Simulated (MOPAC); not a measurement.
Frequency calculation, with input and output: CH₇BSi (part 1 of 3)

CH₇BSi, SMILES CB[SiH3], computed with AM1, closed shell (MOPAC 23.2.5).

The geometry was optimised with AM1.

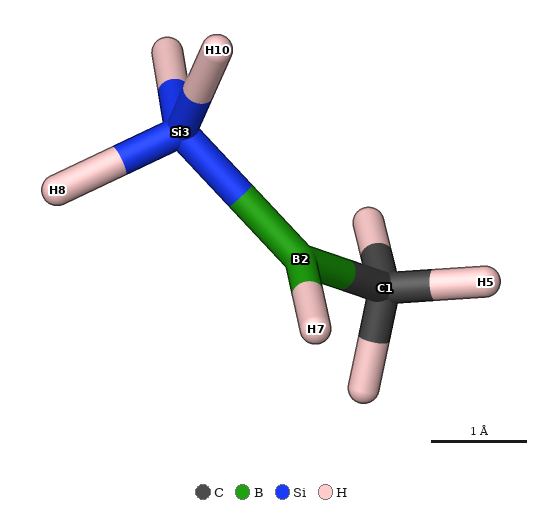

*The structure as given in the input (stick view, seen at a tilt; atoms are numbered from 1 in the order of the input).*

### The input (ch7bsi.mop)
```
AM1 FORCE THERMO THREADS=1 AUX(PRECISION=6)
CH7BSi

C -1.098077 1 0.896570 1 -0.535797 1
B 0.092594 1 -0.059508 1 -0.594973 1
Si 1.002408 1 -0.809623 1 0.833051 1
H -1.931766 1 0.407679 1 -1.088734 1
H -0.793207 1 1.824852 1 -1.069774 1
H -1.415357 1 1.137595 1 0.498881 1
H 0.459840 1 -0.338740 1 -1.698569 1
H 0.932871 1 -2.268946 1 0.709866 1
H 0.474913 1 -0.425112 1 2.144820 1
H 2.405937 1 -0.393212 1 0.752270 1
```

Machine: 1 thread of Arm Neoverse V2, 24 GiB of memory available, shared host.

Launch command:
```bash
mopac ch7bsi.mop
```

### Output
```
MOPAC v23.2.5
AM1 CALCULATION RESULTS

 *  AM1        - The AM1 Hamiltonian to be used
 *  FORCE      - FORCE CALCULATION SPECIFIED
 *  THREADS=1  - MULTI-THREADING NOT USED
 *  AUX        - OUTPUT AUXILIARY INFORMATION
 *  THERMO     - THERMODYNAMIC QUANTITIES TO BE CALCULATED
AM1 FORCE THERMO THREADS=1 AUX(PRECISION=6)
 CH7BSi

   ATOM   CHEMICAL          X               Y               Z
  NUMBER   SYMBOL      (ANGSTROMS)     (ANGSTROMS)     (ANGSTROMS)

     1       C         -1.09807700  *   0.89657000  *  -0.53579700  *
     2       B          0.09259400  *  -0.05950800  *  -0.59497300  *
     3      Si          1.00240800  *  -0.80962300  *   0.83305100  *
     4       H         -1.93176600  *   0.40767900  *  -1.08873400  *
     5       H         -0.79320700  *   1.82485200  *  -1.06977400  *
     6       H         -1.41535700  *   1.13759500  *   0.49888100  *
     7       H          0.45984000  *  -0.33874000  *  -1.69856900  *
     8       H          0.93287100  *  -2.26894600  *   0.70986600  *
     9       H          0.47491300  *  -0.42511200  *   2.14482000  *
    10       H          2.40593700  *  -0.39321200  *   0.75227000  *

          CARTESIAN COORDINATES

    NO.       ATOM           X           Y           Z

     1         C         -1.0981      0.8966     -0.5358
     2         B          0.0926     -0.0595     -0.5950
     3        Si          1.0024     -0.8096      0.8331
     4         H         -1.9318      0.4077     -1.0887
     5         H         -0.7932      1.8249     -1.0698
     6         H         -1.4154      1.1376      0.4989
     7         H          0.4598     -0.3387     -1.6986
     8         H          0.9329     -2.2689      0.7099
     9         H          0.4749     -0.4251      2.1448
    10         H          2.4059     -0.3932      0.7523

           Empirical Formula: C H7 B Si  =    10 atoms

      MOLECULAR POINT GROUP   :   Cs

      RHF CALCULATION, NO. OF DOUBLY OCCUPIED LEVELS = 9

          HEAT OF FORMATION =      11.934850 KCALS/MOLE

          CARTESIAN COORDINATE DERIVATIVES

   NUMBER  ATOM         X            Y            Z

     1       C      0.006480    -0.002820     0.003479
     2       B     -0.002903    -0.000724    -0.000855
     3      Si      0.002371     0.001673     0.001440
     4       H     -0.000851    -0.000205     0.000695
     5       H     -0.001762    -0.003437    -0.006985
     6       H      0.000086     0.005335    -0.000309
     7       H     -0.001279     0.000659     0.003708
     8       H      0.000827    -0.000157    -0.003703
     9       H      0.000214    -0.001127     0.001545
    10       H     -0.003183     0.000802     0.000984

 DIPOLE           X         Y         Z       TOTAL
 POINT-CHG.    -0.215     0.117    -0.001     0.245
 HYBRID        -0.324    -0.191    -0.002     0.377
 SUM           -0.539    -0.074    -0.003     0.544

          GRADIENT NORM =   0.01488

          MOLECULAR WEIGHT =   57.96

          ROTATIONAL CONSTANTS IN CM(-1)

          A =    1.01475420   B =    0.15105724   C =    0.14148959

           PRINCIPAL MOMENTS OF INERTIA IN UNITS OF 10**(-40)*GRAM-CM**2

          A =       27.5857   B =      185.3122   C =      197.8432

          ORIENTATION OF MOLECULE IN FORCE CALCULATION

    NO.       ATOM         X         Y         Z

     1          C      -1.7417   -0.7899    0.0001
     2          B      -0.2136   -0.7899    0.0001
     3         Si       0.9093    0.6828    0.0001
     4          H      -2.0640   -1.3463    0.9091
     5          H      -2.0643   -1.3462   -0.9089
     6          H      -2.1798    0.2287    0.0002
     7          H       0.2900   -1.8748   -0.0009
     8          H       1.7729    0.6053    1.1824
     9          H       0.2070    1.9686    0.0172
    10          H       1.7455    0.6219   -1.2028

    FIRST DERIVATIVES WILL BE USED IN THE CALCULATION OF SECOND DERIVATIVES

          ESTIMATED TIME TO COMPLETE CALCULATION =        0.47 SECONDS

    FOR POINT-GROUP Cs   THERE ARE   2 UNIQUE SYMMETRY FUNCTIONS.

 STEP:   1 TIME =     0.01 SECS, INTEGRAL =      0.01 TIME LEFT: 172799.98
 STEP:   2 TIME =     0.00 SECS, INTEGRAL =      0.01 TIME LEFT: 172799.98
 STEP:   3 TIME =     0.00 SECS, INTEGRAL =      0.01 TIME LEFT: 172799.98
 STEP:   4 TIME =     0.01 SECS, INTEGRAL =      0.02 TIME LEFT: 172799.98
 STEP:   5 TIME =     0.00 SECS, INTEGRAL =      0.02 TIME LEFT: 172799.98
 STEP:   6 TIME =     0.00 SECS, INTEGRAL =      0.02 TIME LEFT: 172799.98
 STEP:   7 TIME =     0.01 SECS, INTEGRAL =      0.02 TIME LEFT: 172799.97
 STEP:   8 TIME =     0.00 SECS, INTEGRAL =      0.02 TIME LEFT: 172799.97
 STEP:   9 TIME =     0.00 SECS, INTEGRAL =      0.02 TIME LEFT: 172799.97
 STEP:  10 TIME =     0.01 SECS, INTEGRAL =      0.03 TIME LEFT: 172799.96
 STEP:  11 TIME =     0.00 SECS, INTEGRAL =      0.03 TIME LEFT: 172799.96
 STEP:  12 TIME =     0.00 SECS, INTEGRAL =      0.03 TIME LEFT: 172799.96
 STEP:  13                       INTEGRAL =      0.03 TIME LEFT: 172799.96
 STEP:  14                       INTEGRAL =      0.03 TIME LEFT: 172799.96
 STEP:  15                       INTEGRAL =      0.03 TIME LEFT: 172799.96
 STEP:  16 TIME =     0.00 SECS, INTEGRAL =      0.03 TIME LEFT: 172799.96
 STEP:  17 TIME =     0.00 SECS, INTEGRAL =      0.03 TIME LEFT: 172799.96
 STEP:  18 TIME =     0.01 SECS, INTEGRAL =      0.04 TIME LEFT: 172799.95
 STEP:  19 TIME =     0.00 SECS, INTEGRAL =      0.04 TIME LEFT: 172799.95
 STEP:  20 TIME =     0.00 SECS, INTEGRAL =      0.04 TIME LEFT: 172799.95
 STEP:  21 TIME =     0.01 SECS, INTEGRAL =      0.05 TIME LEFT: 172799.95
 STEP:  22 TIME =     0.00 SECS, INTEGRAL =      0.05 TIME LEFT: 172799.95
 STEP:  23 TIME =     0.00 SECS, INTEGRAL =      0.05 TIME LEFT: 172799.95
 STEP:  24 TIME =     0.01 SECS, INTEGRAL =      0.05 TIME LEFT: 172799.94
 STEP:  25 TIME =     0.00 SECS, INTEGRAL =      0.05 TIME LEFT: 172799.94
 STEP:  26 TIME =     0.00 SECS, INTEGRAL =      0.05 TIME LEFT: 172799.94
 STEP:  27 TIME =     0.01 SECS, INTEGRAL =      0.06 TIME LEFT: 172799.93
 STEP:  28                       INTEGRAL =      0.06 TIME LEFT: 172799.93
 STEP:  29                       INTEGRAL =      0.06 TIME LEFT: 172799.93
 STEP:  30                       INTEGRAL =      0.06 TIME LEFT: 172799.93

(To convert to Hartree/Bohr^2, multiply by (10^(-21) x N x a0^2)/(4.184 x 627.51) =  0.0642)

           FORCE MATRIX IN MILLIDYNES/ANGSTROM

                  C  1       B  2      Si  3       H  4       H  5       H  6
 ------------------------------------------------------------------------------
     C    1  14.445310
     B    2   6.435476  11.683427
    Si    3   0.275564   2.257992   7.074746
     H    4   4.621584   0.431517   0.051497   5.412785
     H    5   4.621719   0.430718   0.052277   0.564823   5.412785
     H    6   4.741954   0.440950   0.026878   0.552505   0.552380   5.496843
     H    7   0.485698   5.377894   0.317487   0.011562   0.011533   0.063107
     H    8   0.053106   0.187012   2.694586   0.012522   0.006658   0.002304
     H    9   0.009925   0.168963   2.696522   0.002871   0.002979   0.005072
     H   10   0.053304   0.187077   2.694426   0.006521   0.012253   0.002122

                  H  7       H  8       H  9       H 10
 ------------------------------------------------------
     H    7   5.755767
     H    8   0.025863   2.899603
     H    9   0.040210   0.176858   2.902554
     H   10   0.025705   0.179292   0.176872   2.899603

          HEAT OF FORMATION =      11.934850 KCALS/MOLE

          ZERO POINT ENERGY      46.400 KCAL/MOL

           NORMAL COORDINATE ANALYSIS (Total motion = 1 Angstrom)

   Root No.       1         2         3         4         5         6         7         8

                 1 A"      2 A"      1 A'      3 A"      2 A'      3 A'      4 A"      4 A'

                  35.2     114.8     177.9     396.2     478.7     632.8     654.9     747.5

           1    0.0000   -0.0000    0.0493    0.0001    0.0344    0.0361   -0.0000    0.0043
           2   -0.0000    0.0000    0.0613   -0.0001    0.0081    0.0242    0.0000    0.0057
           3    0.0275   -0.0038    0.0000    0.0078   -0.0001    0.0000   -0.0264   -0.0001
           4   -0.0000    0.0000    0.0466    0.0001    0.0246    0.0164   -0.0000   -0.0002
           5    0.0000   -0.0000   -0.0623   -0.0000    0.0060    0.1031    0.0000    0.0041
           6   -0.0411    0.0387    0.0000    0.0095   -0.0001    0.0000   -0.0347    0.0002
           7   -0.0000    0.0000   -0.0361   -0.0001   -0.0366   -0.0191    0.0000   -0.0235
           8    0.0000   -0.0000   -0.0125    0.0001    0.0012   -0.0449   -0.0000   -0.0212
           9   -0.0001   -0.0096   -0.0000   -0.0245    0.0001   -0.0000    0.0090   -0.0000
          10    0.0410   -0.0576   -0.0085   -0.0271    0.0235    0.1434    0.2162    0.0263
          11   -0.0328   -0.2080    0.0949   -0.0032    0.0157   -0.0415   -0.0206   -0.0092
          12    0.0220   -0.1537   -0.0002   -0.0051    0.0003    0.0018    0.0490    0.0000
          13   -0.0409    0.0575   -0.0084    0.0273    0.0235    0.1434   -0.2162    0.0266
          14    0.0327    0.2082    0.0947    0.0029    0.0160   -0.0415    0.0206   -0.0097
          15    0.0220   -0.1535    0.0004   -0.0051   -0.0007   -0.0018    0.0491   -0.0000
          16    0.0000    0.0001    0.1561   -0.0000    0.0588   -0.1396    0.0000   -0.0343
          17   -0.0001   -0.0000    0.1079   -0.0002    0.0191   -0.0555   -0.0000   -0.0122
          18    0.0835    0.2012   -0.0001   -0.0026    0.0001    0.0000    0.1036   -0.0004
          19   -0.0000   -0.0000    0.0002    0.0002    0.0657   -0.0002    0.0000   -0.0120
          20    0.0000   -0.0000   -0.0798   -0.0000    0.0260    0.0916   -0.0001   -0.0016
          21   -0.1061    0.0798    0.0001    0.1800   -0.0003    0.0001    0.2790    0.0005
          22   -0.1788    0.0066   -0.0278   -0.1534   -0.0356   -0.0462    0.0284    0.1905
          23    0.0571    0.0407    0.0757   -0.2175   -0.2100    0.0031    0.0270    0.1981
          24    0.1324   -0.0119   -0.0000    0.0787   -0.0092    0.0198   -0.0122   -0.1282
          25   -0.0000    0.0000   -0.1651   -0.0001    0.2466   -0.1273    0.0000    0.2172
          26    0.0001    0.0000   -0.0820   -0.0000    0.1480   -0.1006    0.0000    0.1153
          27   -0.1686   -0.0512   -0.0002    0.1645    0.0004   -0.0000   -0.0201   -0.0005
          28    0.1788   -0.0066   -0.0278    0.1534   -0.0357   -0.0463   -0.0284    0.1910
          29   -0.0572   -0.0407    0.0755    0.2177   -0.2096    0.0031   -0.0270    0.1974
          30    0.1323   -0.0119    0.0001    0.0788    0.0091   -0.0198   -0.0122    0.1285

   Root No.       9        10        11        12        13        14        15        16

                 5 A'      5 A"      6 A'      6 A"      7 A'      8 A'      9 A'      7 A"

                 809.0     816.2     846.6     889.4    1070.6    1239.1    1359.9    1379.5

           1   -0.0010   -0.0000   -0.0047    0.0000   -0.0291   -0.0067   -0.0072   -0.0000
           2    0.0055    0.0001   -0.0343   -0.0000    0.0471   -0.0068   -0.0462    0.0000
           3    0.0001   -0.0117    0.0000   -0.0447    0.0000    0.0000   -0.0000   -0.0456
           4    0.0005   -0.0000   -0.0033    0.0000   -0.0106   -0.0791    0.0164   -0.0000
           5   -0.0033   -0.0000    0.0460   -0.0000   -0.0615   -0.0123    0.0037    0.0000
           6   -0.0000    0.0175    0.0000    0.0841   -0.0000    0.0000    0.0000   -0.0018
           7   -0.0066    0.0000   -0.0030   -0.0000    0.0034    0.0037   -0.0010    0.0000
           8    0.0164   -0.0000   -0.0131    0.0000   -0.0008    0.0034   -0.0008   -0.0000
           9   -0.0000   -0.0175   -0.0000   -0.0077   -0.0000   -0.0000    0.0000    0.0002
          10    0.0228    0.0481   -0.1296    0.1731    0.0645    0.2700    0.0427   -0.1350
          11   -0.0101   -0.0012    0.0471   -0.0023   -0.0025   -0.0113    0.3095    0.2086
          12    0.0001    0.0080   -0.0016    0.0281    0.0080    0.0846    0.2183    0.0596
          13    0.0227   -0.0482   -0.1296   -0.1731    0.0645    0.2699    0.0426    0.1350
          14   -0.0101    0.0014    0.0471    0.0022   -0.0025   -0.0112    0.3096   -0.2086
          15   -0.0000    0.0081    0.0017    0.0281   -0.0081   -0.0847   -0.2181    0.0594
          16   -0.0433   -0.0000    0.2159    0.0000   -0.2205    0.2710   -0.1289    0.0001
          17   -0.0141    0.0001    0.0694   -0.0001   -0.0400    0.0997   -0.0714   -0.0002
          18    0.0001    0.0163   -0.0000    0.0507    0.0000   -0.0000   -0.0000    0.4373
          19   -0.0377   -0.0001    0.1931   -0.0000    0.4686    0.0130   -0.0185   -0.0000
          20   -0.0208   -0.0000    0.1381    0.0001    0.1676    0.0317   -0.0137   -0.0000
          21   -0.0001   -0.0532    0.0001   -0.2101   -0.0000    0.0000    0.0000    0.0027
          22    0.2075   -0.0640    0.0391   -0.0233    0.0026    0.0034   -0.0002    0.0002
          23   -0.1681    0.1991    0.0087   -0.0920    0.0029    0.0040   -0.0001    0.0001
          24   -0.1606    0.0535   -0.0287    0.0055    0.0017   -0.0005   -0.0006   -0.0001
          25   -0.1885    0.0001   -0.0543   -0.0001   -0.0162   -0.0056    0.0012    0.0000
          26   -0.0972   -0.0002   -0.0395    0.0000   -0.0086    0.0004   -0.0001    0.0000
          27   -0.0000    0.3542   -0.0000   -0.0616   -0.0000    0.0000   -0.0000   -0.0009
          28    0.2074    0.0641    0.0391    0.0233    0.0026    0.0034   -0.0002   -0.0002
          29   -0.1681   -0.1993    0.0086    0.0921    0.0029    0.0040   -0.0001   -0.0001
          30    0.1602    0.0534    0.0287    0.0055   -0.0018    0.0005    0.0006   -0.0001

   Root No.      17        18        19        20        21        22        23        24

                10 A'     11 A'      8 A"     12 A'      9 A"     13 A'     14 A'     15 A'

                1523.1    2237.8    2242.0    2247.5    3072.2    3089.1    3163.7    3234.1
```

Cost: the MOPAC run behind this (10 atoms in its input) took 0.1 s of wall time on one thread of Arm Neoverse V2. The machine was shared with other jobs.
